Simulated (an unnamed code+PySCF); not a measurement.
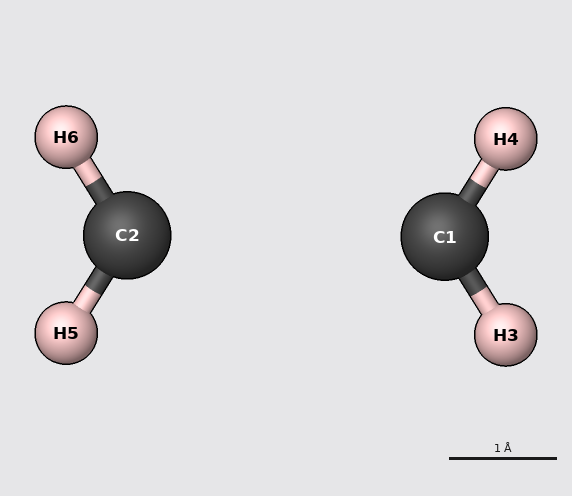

Source: calculation with the unnamed code+PySCF.

Geometry: a fixed input geometry, not necessarily a minimum.

Give these bond angles: H3–C1–H4.

```csv
angle,degrees
H3–C1–H4,116.6
```
